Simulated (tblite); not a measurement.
# C2H6FSi (SMILES [CH2]C[SiH2]F): IPEA1-xTB

Aim: the vertical doublet–quartet gap of C2H6FSi at IPEA1-xTB, from 2 runs. 

Program for the calculation: tblite 0.8.0.

19 further runs of the same task are left out: 19 set aside as unsound or not needed.

### 1 The molecule

C2H6FSi has 10 atoms, charge 0, and is taken as a doublet. SMILES: `[CH2]C[SiH2]F`. Geometry: relaxed at GFN2-xTB. This is one conformer, not always the lowest.

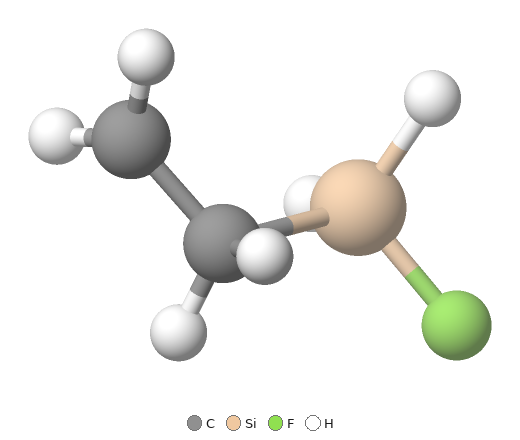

The structure, seen from a chosen angle (carbon grey, silicon light orange, fluorine green, hydrogen white).

### 2 Energy and gradient at IPEA1-xTB

Input file geom.xyz:

```xyz
10

C     -0.598740     1.420940     0.185960
C     -0.730540    -0.029710     0.279030
Si     0.894580    -0.875680    -0.314290
F      0.698900    -2.476770    -0.202560
H     -0.790810     1.926030    -0.739330
H     -0.146140     1.978540     0.981720
H     -0.918900    -0.344260     1.307240
H     -1.546950    -0.394260    -0.346520
H      1.134860    -0.629420    -1.726110
H      2.003730    -0.575420     0.574860
```

Input file script.py:

```python
"""IPEA1-xTB energy and gradient"""
import json
import numpy as np
from tblite.interface import Calculator
from tblite.interface import symbols_to_numbers

symbols = list(map(str, np.loadtxt("geom.xyz", skiprows=2, usecols=0, dtype=str, ndmin=1)))
numbers = np.array(symbols_to_numbers(symbols))
positions = np.loadtxt("geom.xyz", skiprows=2, usecols=(1, 2, 3), ndmin=2) / 0.5291772

calculator = Calculator("IPEA1-xTB", numbers, positions, charge=0, uhf=1)
calculator.set("verbosity", 0)
calculator.set("accuracy", 0.1)
calculator.add("spin-polarization", 1.0)
sp = calculator.singlepoint()

print(f"total energy: {sp.get('energy') * 2625.4996:.8f} kJ/mol")
eps = np.atleast_2d(sp.get("orbital-energies")) * 27.211386
occ = np.atleast_2d(sp.get("orbital-occupations"))
filled = occ.sum(axis=0) if eps.shape[0] == 1 else occ[0]
homo = np.nonzero(filled > 0.5)[0].max()
print(f"HOMO {eps[0, homo]:.4f} eV")
if homo + 1 < eps.shape[1]:
    print(f"LUMO {eps[0, homo + 1]:.4f} eV, gap {eps[0, homo + 1] - eps[0, homo]:.4f} eV")
mu = sp.get("dipole") * 2.541746
print(f"|mu|: {np.linalg.norm(mu):.4f} D, components " + " ".join(f"{c:.4f}" for c in mu))
q = sp.get("charges")
g = sp.get("gradient")
print("atom     charge      dE/dx        dE/dy        dE/dz   (Eh/bohr)")
for i, s in enumerate(symbols):
    print(f"{s:<2}{i + 1:<3} {q[i]:9.4f} {g[i, 0]:12.7f} {g[i, 1]:12.7f} {g[i, 2]:12.7f}")
print(f"gradient norm {np.linalg.norm(g):.6f} Eh/bohr")
out = {k: np.asarray(sp.get(k)).tolist() for k in ("energy", "gradient", "charges", "dipole", "orbital-energies", "orbital-occupations")}
out.update(symbols=symbols, positions=(positions * 0.529177210903).tolist())
json.dump(out, open("results.json", "w"))
```

The run is started by

```console
$ python script.py
```

Log:

```text
total energy: -40699.12459322 kJ/mol
HOMO -8.5821 eV
LUMO -5.5953 eV, gap 2.9868 eV
|mu|: 1.4715 D, components -0.3944 1.4128 0.1173
atom     charge      dE/dx        dE/dy        dE/dz   (Eh/bohr)
C 1     -0.0805   -0.0053520   -0.0063449    0.0019428
C 2     -0.0668   -0.0090600    0.0155926    0.0026046
Si3      0.2728   -0.0064007    0.0055928    0.0023517
F 4     -0.1736   -0.0026972   -0.0107178    0.0012696
H 5      0.0315    0.0014191   -0.0040002    0.0052768
H 6      0.0315   -0.0021996   -0.0040600   -0.0044102
H 7      0.0404    0.0060379    0.0013061   -0.0051215
H 8      0.0405    0.0081804    0.0014851   -0.0000182
H 9     -0.0479    0.0003432    0.0003034   -0.0144551
H 10    -0.0478    0.0097289    0.0008428    0.0105594
gradient norm 0.035247 Eh/bohr
```

Wall time 1 s (1 thread of Intel Xeon at 2.50GHz (Skylake/Cascade Lake), shared host).

### 3 The quartet, same level

Input file xtb_job.py:

```python
import json
import numpy as np
from tblite.interface import Calculator
from tblite.interface import symbols_to_numbers

geometry = """
C     -0.598740     1.420940     0.185960
C     -0.730540    -0.029710     0.279030
Si     0.894580    -0.875680    -0.314290
F      0.698900    -2.476770    -0.202560
H     -0.790810     1.926030    -0.739330
H     -0.146140     1.978540     0.981720
H     -0.918900    -0.344260     1.307240
H     -1.546950    -0.394260    -0.346520
H      1.134860    -0.629420    -1.726110
H      2.003730    -0.575420     0.574860
"""
lines = [l.split() for l in geometry.strip().splitlines()]
symbols = [l[0] for l in lines]
numbers = np.array(symbols_to_numbers(symbols))
positions = np.array([l[1:4] for l in lines], float) / 0.5291772

calculator = Calculator("IPEA1-xTB", numbers, positions, charge=0, uhf=3)
calculator.set("verbosity", 0)
calculator.set("accuracy", 0.1)
calculator.add("spin-polarization", 1.0)
result = calculator.singlepoint()

print(f"Total energy: {result.get('energy'):.8f} Eh")
eps = np.atleast_2d(result.get("orbital-energies")) * 27.211386
occ = np.atleast_2d(result.get("orbital-occupations"))
filled = occ.sum(axis=0) if eps.shape[0] == 1 else occ[0]
homo = np.nonzero(filled > 0.5)[0].max()
print(f"HOMO {eps[0, homo]:.4f} eV")
if homo + 1 < eps.shape[1]:
    print(f"LUMO {eps[0, homo + 1]:.4f} eV, gap {eps[0, homo + 1] - eps[0, homo]:.4f} eV")
mu = result.get("dipole") * 2.541746
print(f"Dipole moment: {np.linalg.norm(mu):.4f} D, components " + " ".join(f"{c:.4f}" for c in mu))
q = result.get("charges")
g = result.get("gradient")
print("atom     charge      dE/dx        dE/dy        dE/dz   (Eh/bohr)")
for i, s in enumerate(symbols):
    print(f"{s:<2}{i + 1:<3} {q[i]:9.4f} {g[i, 0]:12.7f} {g[i, 1]:12.7f} {g[i, 2]:12.7f}")
print(f"gradient norm {np.linalg.norm(g):.6f} Eh/bohr")
out = {k: np.asarray(result.get(k)).tolist() for k in ("energy", "gradient", "charges", "dipole", "orbital-energies", "orbital-occupations")}
out.update(symbols=symbols, positions=(positions * 0.529177210903).tolist())
json.dump(out, open("results.json", "w"))
```

The run is started by

```console
$ python xtb_job.py
```

Log:

```text
Total energy: -15.24380632 Eh
HOMO -5.7051 eV
LUMO -5.2244 eV, gap 0.4807 eV
Dipole moment: 0.7887 D, components -0.0049 -0.7884 0.0191
atom     charge      dE/dx        dE/dy        dE/dz   (Eh/bohr)
C 1     -0.0588   -0.0284687   -0.0389595    0.0122423
C 2      0.0127    0.0410589    0.0280006   -0.0168942
Si3      0.2976   -0.0367581   -0.0083789    0.0138742
F 4     -0.1638    0.0038832   -0.0053674   -0.0013324
H 5     -0.0402    0.0062739   -0.0006665    0.0002122
H 6     -0.0395    0.0051809   -0.0004061   -0.0043195
H 7      0.0134    0.0002127    0.0062366   -0.0041858
H 8      0.0132    0.0036380    0.0059130    0.0025922
H 9     -0.0169   -0.0035634    0.0064305   -0.0173207
H 10    -0.0179    0.0085427    0.0071976    0.0151318
gradient norm 0.088305 Eh/bohr
```

Wall time 1.1 s (1 thread of Intel Xeon at 2.50GHz (Skylake/Cascade Lake), shared host).

### 4 What came out

Level: IPEA1-xTB.

| quantity | value |
| --- | --- |
| doublet: total energy | -15.50148 Eh |
| doublet: dipole moment | 1.47 D |
| doublet: HOMO energy (as the program lists it) | -8.58 eV |
| doublet: LUMO energy (as the program lists it) | -5.60 eV |
| doublet: largest force on an atom | 0.937 eV/Å |
| quartet: total energy | -15.24381 Eh |
| quartet: dipole moment | 0.79 D |
| quartet: HOMO energy (as the program lists it) | -5.71 eV |
| quartet: LUMO energy (as the program lists it) | -5.22 eV |
| quartet: largest force on an atom | 2.699 eV/Å |
| vertical energy of the quartet above the doublet | 7.012 eV |

At this shape the quartet lies 7.01 eV (677 kJ/mol) above the doublet. The largest force (doublet) is 0.94 eV/Å: the shape isn't a stationary point for this species at this level. Mulliken charges (doublet) run from -0.17 on F4 to +0.27 on Si3. Mulliken charges (quartet) run from -0.16 on F4 to +0.30 on Si3.
